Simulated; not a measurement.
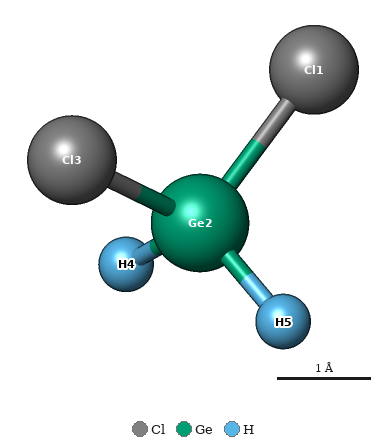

**Figure 1.** The starting structure (ball-and-stick view, seen at a tilt; atoms are numbered from 1 in the order of the input). Sticks mark near contacts. Bond lengths as drawn: Cl–Ge 2.14 Å and Ge–H 1.53 Å.

# Geometry relaxation, with input and output: GeH2Cl2

The run: geometry relaxation of GeH2Cl2. Method and program: HF/3-21G, RHF.

The geometry comes from this level: PBE0-D4/def2-TZVP. Figures and captions count atoms from 1; the log counts them from 0 in places.

## The input
```yaml
crystal:
  periodic: [false, false, false]
  atoms:
    - {symbol: Cl, position_ang: [-1.771500, -0.157700, 0.977200]}
    - {symbol: Ge, position_ang: [0.027400, 0.080300, -0.156400]}
    - {symbol: Cl, position_ang: [1.579400, -1.030200, 0.811000]}
    - {symbol: H, position_ang: [-0.198900, -0.525000, -1.541400]}
    - {symbol: H, position_ang: [0.413600, 1.558900, -0.131900]}
basis:
  gaussian: {orbitals: 3-21G.json}
relax: {f_tol: 0.002}
output: {orbitals: {seedname: orbitals}}
hamiltonian: {xc: hf}
```

Command:
```bash
dft run run.yaml --threads 1 --pin off --max-ram 3480MiB --events-out events.jsonl --progress --plain --runs-dir runs
```

## What the program printed
```
The last accepted step is kept in runs//last_step.txt (removed where the run ends without a failure and the disk answers)
Functional definition: HF
  name "HF"
  exchange = exact_x
  correlation = 0
577 factors; integrals over basis functions are off by at most 2.3e-4 eV
mean field evaluation 1: about -81121.1073 eV, gradient 1.6e1 eV
mean field evaluation 2: about -81121.1144 eV, gradient 1.6e1 eV
mean field evaluation 4: about -81122.2245 eV, gradient 9.7e-1 eV
mean field evaluation 8: about -81122.2308 eV, gradient 3.3e-5 eV
mean field -81122.23075228 eV, -2981.1869935232 hartree, gradient 2.0e-5 eV, S^2 0.000000; 0 other end points of the search recorded, 0 dependent functions left out
the calculation of the forces begins
reference -81122.23075228 eV, -2981.1869935232 hartree; 34, 34 occupied and 19, 19 virtual orbitals, 577 factors
relax step   1: F+E_penalty+E_count = -81122.23075228 eV  Δ(F+E_penalty+E_count) = +0.000e0 eV  max|allowed force component| = 1.596e0 eV/Å  Δτ_max = 0.0000 Å  (23 SCF iters, accepted)
these checks for a lower state are left out or cut short: starts, cluster_reference, orbital_swaps, neighbouring_geometries, increment
577 factors; integrals over basis functions are off by at most 2.4e-4 eV
mean field evaluation 16: about -81122.3488 eV, gradient 1.2e-4 eV
mean field -81122.34878768 eV, -2981.1913312443 hartree, gradient 2.6e-5 eV, S^2 0.000000; 0 other end points of the search recorded, 0 dependent functions left out
the calculation of the forces begins
reference -81122.34878768 eV, -2981.1913312443 hartree; 34, 34 occupied and 19, 19 virtual orbitals, 577 factors
relax step   2: F+E_penalty+E_count = -81122.34878768 eV  Δ(F+E_penalty+E_count) = -1.180e-1 eV  max|allowed force component| = 1.918e-1 eV/Å  Δτ_max = 0.0893 Å  (22 SCF iters, accepted)
these checks for a lower state are left out or cut short: starts, cluster_reference, orbital_swaps, neighbouring_geometries, increment
577 factors; integrals over basis functions are off by at most 2.3e-4 eV
mean field -81122.35128573 eV, -2981.1914230460 hartree, gradient 5.9e-6 eV, S^2 0.000000; 0 other end points of the search recorded, 0 dependent functions left out
the calculation of the forces begins
reference -81122.35128573 eV, -2981.1914230460 hartree; 34, 34 occupied and 19, 19 virtual orbitals, 577 factors
relax step   3: F+E_penalty+E_count = -81122.35128573 eV  Δ(F+E_penalty+E_count) = -2.498e-3 eV  max|allowed force component| = 1.204e-1 eV/Å  Δτ_max = 0.0328 Å  (24 SCF iters, accepted)
these checks for a lower state are left out or cut short: starts, cluster_reference, orbital_swaps, neighbouring_geometries, increment
577 factors; integrals over basis functions are off by at most 2.3e-4 eV
mean field evaluation 32: about -81122.3527 eV, gradient 6.1e-6 eV
mean field -81122.35267138 eV, -2981.1914739677 hartree, gradient 6.1e-6 eV, S^2 0.000000; 0 other end points of the search recorded, 0 dependent functions left out
the calculation of the forces begins
reference -81122.35267138 eV, -2981.1914739677 hartree; 34, 34 occupied and 19, 19 virtual orbitals, 577 factors
relax step   4: F+E_penalty+E_count = -81122.35267138 eV  Δ(F+E_penalty+E_count) = -1.386e-3 eV  max|allowed force component| = 5.853e-3 eV/Å  Δτ_max = 0.0178 Å  (23 SCF iters, accepted)
these checks for a lower state are left out or cut short: starts, cluster_reference, orbital_swaps, neighbouring_geometries, increment
577 factors; integrals over basis functions are off by at most 2.3e-4 eV
mean field -81122.35267686 eV, -2981.1914741689 hartree, gradient 2.4e-5 eV, S^2 0.000000; 0 other end points of the search recorded, 0 dependent functions left out
the calculation of the forces begins
reference -81122.35267686 eV, -2981.1914741689 hartree; 34, 34 occupied and 19, 19 virtual orbitals, 577 factors
relax step   5: F+E_penalty+E_count = -81122.35267686 eV  Δ(F+E_penalty+E_count) = -5.474e-6 eV  max|allowed force component| = 5.324e-4 eV/Å  Δτ_max = 0.0006 Å  (15 SCF iters, accepted)
```

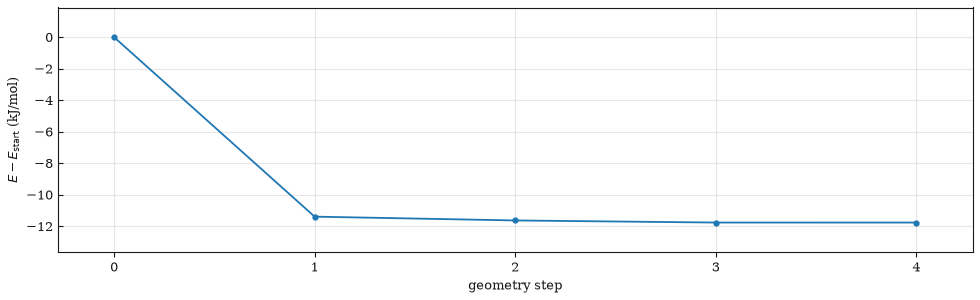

**Figure 2.** Progress of the relaxation, step by step (the first geometry is step 0 here and step 1 in the log).

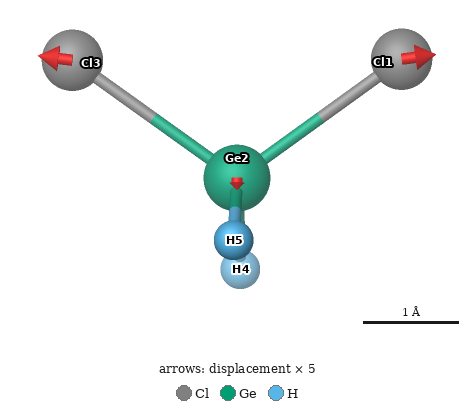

**Figure 3.** The starting structure with the displacements as red arrows, magnified 5 times (ball-and-stick view, seen at a tilt). The two geometries are laid on each other by the best rigid fit. The energy falls by 11.8 kJ/mol in 4 geometry steps. Largest force component: 1.6 eV/Å at the start, 0.00053 eV/Å at the end. The largest moves after the best rigid fit, 0.074 Å, are those of Cl1 and Cl3. By element the largest moves are Cl 0.074 Å, Ge 0.025 Å, H 0.005 Å. Among the contacts that change: Cl1–Ge2 2.140 → 2.220 Å, Ge2–H4 1.528 → 1.517 Å. (Atoms are counted from 1 in the order of the input.)

```
577 factors; integrals over basis functions are off by at most 2.3e-4 eV
mean field -81122.35267686 eV, -2981.1914741689 hartree, gradient 2.4e-5 eV, S^2 0.000000; 1 other end points of the search recorded, 0 dependent functions left out
the calculation of the forces begins
reference -81122.35267686 eV, -2981.1914741689 hartree; 34, 34 occupied and 19, 19 virtual orbitals, 577 factors
Total energy: -81122.35267686 eV, -2981.1914741689 hartree
Atom 0 at    -1.843486    -0.144555     0.989051 Å, force     0.000532     0.000058    -0.000317 eV/Å
Atom 1 at     0.029911     0.094003    -0.177722 Å, force    -0.000045    -0.000250     0.000390 eV/Å
Atom 2 at     1.649425    -1.054023     0.815804 Å, force    -0.000463     0.000316    -0.000266 eV/Å
Atom 3 at    -0.200011    -0.529342    -1.540995 Å, force    -0.000089    -0.000321    -0.000080 eV/Å
Atom 4 at     0.414161     1.560216    -0.127638 Å, force     0.000064     0.000199     0.000272 eV/Å
Dipole moment:     0.078855     0.430671    -0.670986 e Å
```

## Trajectory as extended XYZ (Å, eV, eV/Å), 5 frames, from step=1 to step=5
```
5
Properties=species:S:1:pos:R:3:forces:R:3 step=1 energy=-81122.23075
Cl   -1.7715   -0.1577    0.9772   -1.3520  -0.1341   0.7858
Ge    0.0274    0.0803   -0.1564    0.1880   1.0254  -1.5960
Cl    1.5794   -1.0302    0.8110    1.1819  -0.7938   0.6600
H    -0.1989   -0.5250   -1.5414    0.0249   0.0666   0.1528
H     0.4136    1.5589   -0.1319   -0.0428  -0.1640  -0.0025
5
Properties=species:S:1:pos:R:3:forces:R:3 step=2 energy=-81122.34879
Cl   -1.8583   -0.1392    0.9875    0.0630  -0.0253   0.0100
Ge    0.0281    0.0842   -0.1624    0.0226   0.1232  -0.1918
Cl    1.6648   -1.0565    0.8128   -0.0661   0.0083   0.0165
H    -0.1968   -0.5169   -1.5404   -0.0113  -0.0584   0.0790
H     0.4122    1.5548   -0.1391   -0.0082  -0.0478   0.0863
5
Properties=species:S:1:pos:R:3:forces:R:3 step=3 energy=-81122.35129
Cl   -1.8314   -0.1545    0.9985   -0.0071   0.0309  -0.0426
Ge    0.0309    0.0996   -0.1864   -0.0141  -0.0772   0.1204
Cl    1.6350   -1.0570    0.8265    0.0173   0.0246  -0.0438
H    -0.1995   -0.5261   -1.5470   -0.0011   0.0004  -0.0241
H     0.4150    1.5643   -0.1331    0.0051   0.0214  -0.0098
5
Properties=species:S:1:pos:R:3:forces:R:3 step=4 energy=-81122.35267
Cl   -1.8435   -0.1449    0.9896    0.0059   0.0014  -0.0046
Ge    0.0299    0.0941   -0.1778   -0.0004  -0.0019   0.0030
Cl    1.6493   -1.0543    0.8163   -0.0048   0.0042  -0.0041
H    -0.2000   -0.5291   -1.5415    0.0003   0.0003   0.0043
H     0.4142    1.5605   -0.1281   -0.0010  -0.0040   0.0014
5
Properties=species:S:1:pos:R:3:forces:R:3 step=5 energy=-81122.35268
Cl   -1.8435   -0.1446    0.9891    0.0005   0.0001  -0.0003
Ge    0.0299    0.0940   -0.1777    0.0000  -0.0003   0.0004
Cl    1.6494   -1.0540    0.8158   -0.0005   0.0003  -0.0003
H    -0.2000   -0.5293   -1.5410   -0.0001  -0.0003  -0.0001
H     0.4142    1.5602   -0.1276    0.0001   0.0002   0.0003
```

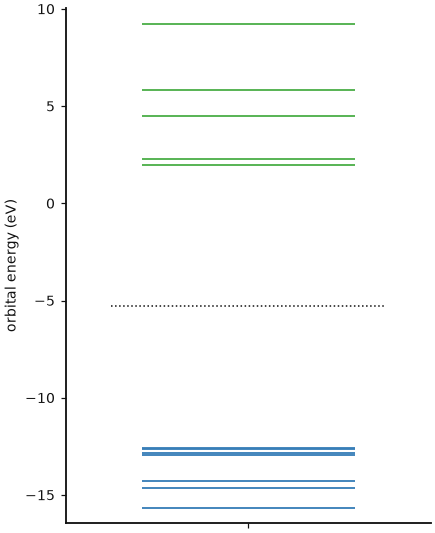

**Figure 4.** Orbital energies near the frontier; the dotted line parts filled from empty levels, and levels within 0.02 eV of each other stand side by side. Highest filled −12.57 eV, lowest empty 1.99 eV, 14.56 eV apart.

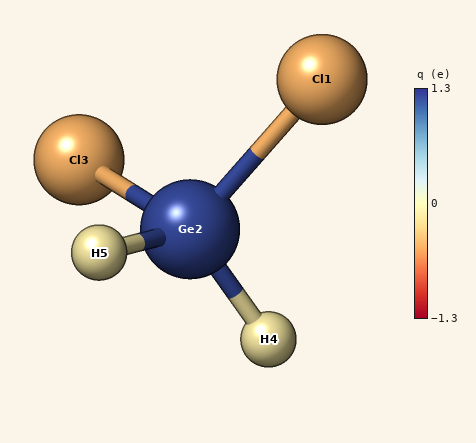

**Figure 5.** Mulliken charges, as the colour of each atom (ball-and-stick view, seen at a tilt; atoms are numbered from 1 in the order of the input; Mulliken charges depend strongly on the basis). By element: Cl −0.47, Ge +1.20 and H −0.13 e.

## Results in brief

```csv
quantity,value
outcome,converged
total energy,−2981.191474 hartree
basis functions,53
largest force,0.001 eV/Å
SCF solution under orbital rotations,stable
HOMO,−12.57 eV
LUMO,1.99 eV
dipole moment,3.85 D
hardware,"1 thread of Arm Neoverse V2, 24 GiB of memory available, shared host"
wall time,3.3 s
peak memory,0.1 GiB
```
